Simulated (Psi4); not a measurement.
SiHCl$_{2}$F: excited-state calculation

System: SiHCl$_{2}$F.
Method: TDDFT (BHLYP)/6-31G*, RKS (Psi4 1.11).

The geometry comes from this level: PBE0-D4/def2-TZVP.

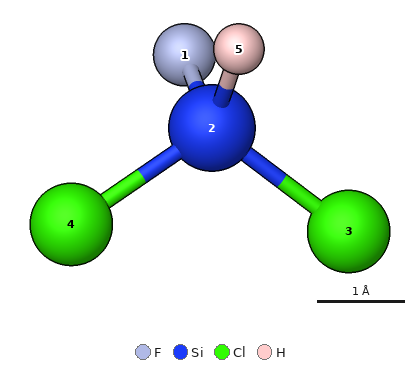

The structure (ball-and-stick view, seen at a tilt; atoms are numbered from 1 in the order of the input). Bond lengths as drawn: Cl–Si 2.02 Å, F–Si 1.58 Å and H–Si 1.47 Å.

Input file (run.py)
```python
import psi4

psi4.set_memory('1600 MB')
psi4.set_num_threads(1)
psi4.core.set_output_file('cl2fhsi.out', False)

molecule = psi4.geometry("""
0 1
F      0.035500    -0.682700     1.466900
Si     0.115700    -0.048400     0.020800
Cl    -0.511900     1.872300     0.131500
Cl    -1.092800    -1.108700    -1.208300
H      1.503300    -0.106100    -0.452400
symmetry c1
""")

psi4.set_options({
    'basis': '6-31G*',
    'puream': True,
    'scf_type': 'pk',
    'dft_radial_points': 99,
    'dft_spherical_points': 590,
    'save_jk': True,
})

from psi4.driver.procrouting.response.scf_response import tdscf_excitations
e_tot, wfn = psi4.energy('bhhlyp', molecule=molecule, return_wfn=True)
states = tdscf_excitations(wfn, states=5, tda=False)
for k, s in enumerate(states, 1):
    print(f"root {k}: {s['EXCITATION ENERGY'] * 27.211386:.4f} eV  f = {s['OSCILLATOR STRENGTH (LEN)']:.4f}  {s['SYMMETRY']}")
print('E =', round(e_tot, 9))
for k, v in sorted(psi4.core.scalar_variables().items()):
    print(f'{k:45s} {v:18.10f}')
```

Run as:
```bash
python run.py
```

Output
```
=> Loading Basis Set <=

    Name: 6-31G*
    Role: ORBITAL
    Keyword: BASIS

         ---------------------------------------------------------
                                   SCF
                              RKS Reference
                        1 Threads,   1525 MiB Core
         ---------------------------------------------------------

  ==> Geometry <==

    Molecular point group: c1
    Full point group: C1

    Geometry (in Angstrom), charge = 0, multiplicity = 1:

       Center              X                  Y                   Z               Mass
    ------------   -----------------  -----------------  -----------------  -----------------
         F            0.465348296351    -0.786761254123     1.548816998685    18.998403162730
         SI           0.545548296351    -0.152461254123     0.102716998685    27.976926534650
         CL          -0.082051703649     1.768238745877     0.213416998685    34.968852682000
         CL          -0.662951703649    -1.212761254123    -1.126383001315    34.968852682000
         H            1.933148296351    -0.210161254123    -0.370483001315     1.007825032230

  Running in c1 symmetry.

  Rotational constants: A =      0.16156  B =      0.08251  C =      0.05908 [cm^-1]
  Rotational constants: A =   4843.49138  B =   2473.56078  C =   1771.10470 [MHz]
  Nuclear repulsion =  281.098498196901915

  Charge       = 0
  Multiplicity = 1
  Electrons    = 58
  Nalpha       = 29
  Nbeta        = 29

  ==> Algorithm <==

  SCF Algorithm Type is PK.
  DIIS enabled.
  MOM disabled.
  Fractional occupation disabled.
  Guess Type is SAD.
  Energy threshold   = 1.00e-06
  Density threshold  = 1.00e-06
  Integral threshold = 1.00e-12

  ==> Primary Basis <==

  Basis Set: 6-31G*
    Blend: 6-31G*
    Number of shells: 32
    Number of basis functions: 70
    Number of Cartesian functions: 74
    Spherical Harmonics?: true
    Max angular momentum: 2

  ==> DFT Potential <==

   => LibXC <=

    Version 7.1.2

   => Composite Functional: BHANDHLYP <=

    BHandHLYP Hyb-GGA Exchange-Correlation Functional

    Defined through Gaussian implementation.

    Deriv               =              1
    GGA                 =           TRUE
    Meta                =          FALSE

    Exchange Hybrid     =           TRUE
    MP2 Hybrid          =          FALSE

   => Exchange Functionals <=

    0.5000         Becke 88

   => Exact (HF) Exchange <=

    0.5000               HF

   => Correlation Functionals <=

    1.0000   Lee, Yang & Parr

   => LibXC Density Thresholds  <==

    XC_HYB_GGA_XC_BHANDHLYP:  1.00E-15

   => Molecular Quadrature <=

    Radial Scheme          =       TREUTLER
    Pruning Scheme         =           NONE
    Nuclear Scheme         =       TREUTLER

    Blocking Scheme        =         OCTREE
    BS radius alpha        =              1
    Pruning alpha          =              1
    Radial Points          =             99
    Spherical Points       =            590
    Total Points           =         275682
    Total Blocks           =           2084
    Max Points             =            256
    Max Functions          =             67
    Weights Tolerance      =       1.00E-15

  ==> Integral Setup <==

  Using in-core PK algorithm.
   Calculation information:
      Number of atoms:                   5
      Number of AO shells:              32
      Number of primitives:            100
      Number of atomic orbitals:        74
      Number of basis functions:        70

      Integral cutoff                 1.00e-12
      Number of threads:                 1

  Performing in-core PK
  Using 6177710 doubles for integral storage.
  We computed 120122 shell quartets total.
  Whereas there are 139656 unique shell quartets.

  ==> DiskJK: Disk-Based J/K Matrices <==

    J tasked:                  Yes
    K tasked:                  Yes
    wK tasked:                  No
    Memory [MiB]:              706
    Schwarz Cutoff:          1E-12

  Cached 100.0% of DFT collocation blocks in 0.428 [GiB].

  Minimum eigenvalue in the overlap matrix is 1.4891575568E-02.
  Reciprocal condition number of the overlap matrix is 3.9263808610E-03.
    Using symmetric orthogonalization.

  ==> Pre-Iterations <==

  SCF Guess: Superposition of Atomic Densities via on-the-fly atomic UHF (no occupation information).

   -------------------------
    Irrep   Nso     Nmo
   -------------------------
     A         70      70
   -------------------------
    Total      70      70
   -------------------------

  ==> Iterations <==

                        Total Energy        Delta E     RMS |[F,P]|

   @RKS iter SAD: -1310.17315568179970   -1.31017e+03   0.00000e+00
   @RKS iter   1: -1310.35514927726899   -1.81994e-01   5.08893e-03 DIIS/ADIIS
   @RKS iter   2: -1310.35887928261127   -3.73001e-03   5.34326e-03 DIIS/ADIIS
   @RKS iter   3: -1310.40418344515956   -4.53042e-02   4.27269e-04 DIIS/ADIIS
   @RKS iter   4: -1310.40459647624107   -4.13031e-04   1.00438e-04 DIIS/ADIIS
   @RKS iter   5: -1310.40462534011067   -2.88639e-05   2.65565e-05 DIIS
   @RKS iter   6: -1310.40462752682993   -2.18672e-06   4.84830e-06 DIIS
   @RKS iter   7: -1310.40462761847471   -9.16448e-08   7.69130e-07 DIIS
  Energy and wave function converged.

  ==> Post-Iterations <==

   Electrons on quadrature grid:
      Ntotal   =   58.0000015724 ; deviation = 1.572e-06

    Orbital Energies [Eh]
    ---------------------

    Doubly Occupied:

       1A   -102.809171     2A   -102.809164     3A    -67.270436
       4A    -25.338361     5A     -9.903646     6A     -9.903637
       7A     -7.553524     8A     -7.553513     9A     -7.548640
      10A     -7.548636    11A     -7.548563    12A     -7.548558
      13A     -5.728756    14A     -3.993276    15A     -3.993046
      16A     -3.990401    17A     -1.379084    18A     -0.984309
      19A     -0.957714    20A     -0.667683    21A     -0.574421
      22A     -0.568659    23A     -0.563802    24A     -0.482105
      25A     -0.477832    26A     -0.431791    27A     -0.412573
      28A     -0.409252    29A     -0.401272

    Virtual:

      30A      0.050815    31A      0.067730    32A      0.071435
      33A      0.153338    34A      0.183072    35A      0.231539
      36A      0.246254    37A      0.334040    38A      0.417877
      39A      0.441651    40A      0.483123    41A      0.499853
      42A      0.546973    43A      0.564308    44A      0.566745
      45A      0.575231    46A      0.613598    47A      0.663105
      48A      0.721598    49A      0.775187    50A      0.877480
      51A      0.934548    52A      0.937605    53A      0.944647
      54A      0.957265    55A      0.960536    56A      0.998075
      57A      1.031232    58A      1.084716    59A      1.188063
      60A      1.351460    61A      1.386656    62A      1.419050
      63A      1.420219    64A      1.437086    65A      1.900561
      66A      1.917374    67A      1.920750    68A      2.090332
      69A      2.100578    70A      2.949595

    Final Occupation by Irrep:
              A
    DOCC [    29 ]
    NA   [    29 ]
    NB   [    29 ]

  @RKS Final Energy: -1310.40462761847471

   => Energetics <=

    Nuclear Repulsion Energy =            281.0984981969019145
    One-Electron Energy =               -2371.8445222282284703
    Two-Electron Energy =                 825.7340488595312991
    DFT Exchange-Correlation Energy =     -45.3926524466792500
    Empirical Dispersion Energy =           0.0000000000000000
    VV10 Nonlocal Energy =                  0.0000000000000000
    Total Energy =                      -1310.4046276184744784

Computation Completed

Properties will be evaluated at   0.000000,   0.000000,   0.000000 [a0]

Properties computed using the SCF density matrix

 Multipole Moments:

 ------------------------------------------------------------------------------------
     Multipole            Electronic (a.u.)      Nuclear  (a.u.)        Total (a.u.)
 ------------------------------------------------------------------------------------

 L = 1.  Multiply by 2.5417464519 to convert [e a0] to [Debye]
 Dipole X            :         -1.5944507            2.0671737            0.4727230
 Dipole Y            :         -0.0381744            0.0333485           -0.0048259
 Dipole Z            :          0.7763258           -0.9704010           -0.1940751
 Magnitude           :                                                    0.5110337

 ------------------------------------------------------------------------------------

	total time  =          9 seconds =       0.15 minutes

******************************************************************************************
**********                               WARNING                                **********
**********       The names of excited state variables changed between 1.5       **********
**********     and 1.6. For a quick solution, remove the symmetry specifier     **********
**********   from the variable name. For full details, see 'Notes on Psivars'   **********
**********                        in the documentation.                         **********
******************************************************************************************

         ---------------------------------------------------------
                         TDSCF excitation energies
         ---------------------------------------------------------

  ==> Options <==

     Residual threshold  : 1.0000e-04
     Initial guess       : denominators
     Reference           : RHF
     Solver type         : RPA (Hamiltonian)

  ==> Requested Excitations <==

      5 singlet states with A symmetry

  ==> Seeking the lowest 5 singlet states with A symmetry

                        Generalized Hamiltonian Solver

  ==> Options <==

    Max number of iterations        = 60
    Eigenvector tolerance           = 1.0000e-04
    Max number of expansion vectors = 1000

  => Iterations <=
                              Max[D[value]]     Max[|R|]   # vectors
  HamiltonianSolver iter   1:   3.60368e-01  1.41841e-01     20
  HamiltonianSolver iter   2:   6.90186e-03  3.88426e-02     30
  HamiltonianSolver iter   3:   4.34468e-04  1.63055e-02     40
  HamiltonianSolver iter   4:   6.07576e-05  5.17322e-03     50
  HamiltonianSolver iter   5:   5.84769e-06  1.60065e-03     60
  HamiltonianSolver iter   6:   3.82575e-07  4.98981e-04     70
  HamiltonianSolver iter   7:   2.53383e-08  1.39100e-04     80
  HamiltonianSolver iter   8:   1.90488e-09  6.57148e-05     82      Converged

******************************************************************************************
**********                               WARNING                                **********
**********  Length-gauge rotatory strengths are **NOT** gauge-origin invariant  **********
******************************************************************************************

                                    Excitation Energy         Total Energy        Oscillator Strength             Rotatory Strength
     #   Sym: GS->ES (Trans)        au              eV              au          au (length)    au (velocity)    au (length)    au (velocity)
    ---- -------------------- --------------- --------------- --------------- --------------- --------------- --------------- ---------------
     1        A->A (1 A)       0.33282         9.05654        -1310.07181      0.0409          0.0346          0.0000          0.0000
     2        A->A (1 A)       0.33794         9.19591        -1310.06668      0.0006          0.0001          0.0000          0.0000
     3        A->A (1 A)       0.34040         9.26278        -1310.06423      0.0720          0.0701         -0.0001         -0.0001
     4        A->A (1 A)       0.35390         9.62998        -1310.05073      0.0285          0.0251          0.0001          0.0001
     5        A->A (1 A)       0.35644         9.69924        -1310.04819      0.0066          0.0109         -0.0001         -0.0001

Contributing excitations and de-excitations
Only contributions with abs(coeff) > 1.00e-01 will be printed:

Excited State    1 (1 A):   0.33282 au   136.90 nm f = 0.0409
  Sums of squares: Xssq =  1.001067e+00; Yssq =  1.066647e-03; Xssq - Yssq =  1.000000e+00
     26a  ->  32a     0.197364 ( 3.895%)
     28a  ->  32a    -0.224819 ( 5.054%)
     29a  ->  30a    -0.806550 (65.052%)
     29a  ->  31a     0.468778 (21.975%)

Excited State    2 (1 A):   0.33794 au   134.83 nm f = 0.0006
  Sums of squares: Xssq =  1.000854e+00; Yssq =  8.538478e-04; Xssq - Yssq =  1.000000e+00
     26a  ->  32a    -0.104187 ( 1.085%)
     27a  ->  30a     0.854080 (72.945%)
     27a  ->  31a    -0.430287 (18.515%)
     28a  ->  32a    -0.218185 ( 4.760%)

Excited State    3 (1 A):   0.34040 au   133.85 nm f = 0.0720
  Sums of squares: Xssq =  1.000957e+00; Yssq =  9.570204e-04; Xssq - Yssq =  1.000000e+00
     25a  ->  31a     0.110033 ( 1.211%)
     26a  ->  31a     0.124392 ( 1.547%)
     27a  ->  32a     0.157504 ( 2.481%)
     28a  ->  30a    -0.938041 (87.992%)
     28a  ->  31a     0.218051 ( 4.755%)

Excited State    4 (1 A):   0.35390 au   128.75 nm f = 0.0285
  Sums of squares: Xssq =  1.000840e+00; Yssq =  8.403428e-04; Xssq - Yssq =  1.000000e+00
     25a  ->  30a     0.140649 ( 1.978%)
     26a  ->  30a    -0.574825 (33.042%)
     26a  ->  31a     0.343639 (11.809%)
     28a  ->  31a    -0.402831 (16.227%)
     29a  ->  32a     0.583976 (34.103%)
     29a  ->  36a     0.108239 ( 1.172%)

Excited State    5 (1 A):   0.35644 au   127.83 nm f = 0.0066
  Sums of squares: Xssq =  1.000326e+00; Yssq =  3.263210e-04; Xssq - Yssq =  1.000000e+00
     27a  ->  30a    -0.212665 ( 4.523%)
     27a  ->  31a    -0.284184 ( 8.076%)
     28a  ->  32a    -0.198390 ( 3.936%)
     29a  ->  30a     0.466025 (21.718%)
     29a  ->  31a     0.768280 (59.025%)

******************************************************************************************
**********                               WARNING                                **********
**********       The names of excited state variables changed between 1.5       **********
**********     and 1.6. For a quick solution, remove the symmetry specifier     **********
**********   from the variable name. For full details, see 'Notes on Psivars'   **********
**********                        in the documentation.                         **********
******************************************************************************************
```

Standard output
```
root 1: 9.0565 eV  f = 0.0409  A
root 2: 9.1959 eV  f = 0.0006  A
root 3: 9.2628 eV  f = 0.0720  A
root 4: 9.6300 eV  f = 0.0285  A
root 5: 9.6992 eV  f = 0.0066  A
E = -1310.404627618
CURRENT ENERGY                                  -1310.4046276185
CURRENT REFERENCE ENERGY                        -1310.4046276185
DD SOLVATION ENERGY                                 0.0000000000
DFT FUNCTIONAL TOTAL ENERGY                     -1310.4046276185
DFT TOTAL ENERGY                                -1310.4046276185
DFT VV10 ENERGY                                     0.0000000000
DFT XC ENERGY                                     -45.3926524467
GRID ELECTRONS ALPHA                               29.0000007862
GRID ELECTRONS BETA                                29.0000007862
GRID ELECTRONS TOTAL                               58.0000015724
NUCLEAR REPULSION ENERGY                          281.0984981969
ONE-ELECTRON ENERGY                             -2371.8445222282
PCM POLARIZATION ENERGY                             0.0000000000
PE ENERGY                                           0.0000000000
SCF ITERATION ENERGY                            -1310.4046276185
SCF ITERATIONS                                      7.0000000000
SCF TOTAL ENERGY                                -1310.4046276185
TWO-ELECTRON ENERGY                               825.7340488595
XC GRID RADIAL POINTS                              99.0000000000
XC GRID SPHERICAL POINTS                          590.0000000000
XC GRID TOTAL POINTS                           275682.0000000000
```

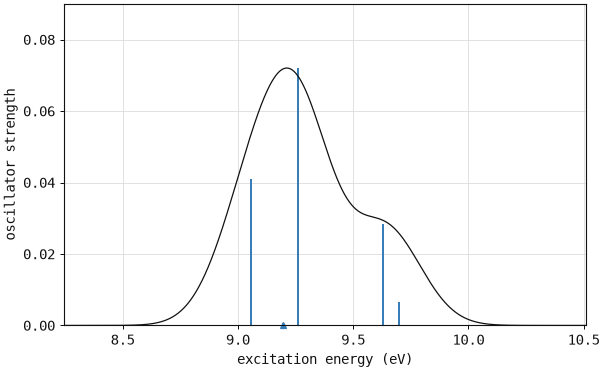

Computed excitations as sticks (degenerate states added up, dark ones marked on the axis), with a Gaussian envelope of 0.35 eV full width at half maximum, scaled to the tallest. Of the 5 states the lowest lies at 9.06 eV (f = 0.041); the strongest line is at 9.26 eV, or 134 nm (f = 0.072).

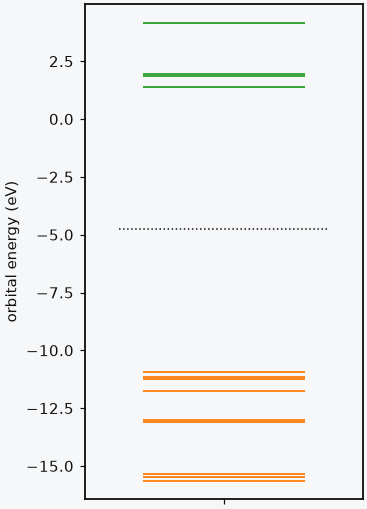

Orbital energies near the frontier; the dotted line parts filled from empty levels, and levels within 0.02 eV of each other stand side by side. Highest filled −10.92 eV, lowest empty 1.38 eV, 12.30 eV apart.

Summary

```tsv
quantity	value
outcome	converged
total energy	−1310.404628 hartree
basis functions	70
HOMO	−10.92 eV
LUMO	1.38 eV
dipole moment	1.30 D
lowest excitation	9.06 eV
hardware	1 thread of Intel Xeon @ 2.50GHz (Skylake/Cascade Lake), 189 GiB of memory available, shared host
wall time	63 s
peak memory	0.72 GiB
```
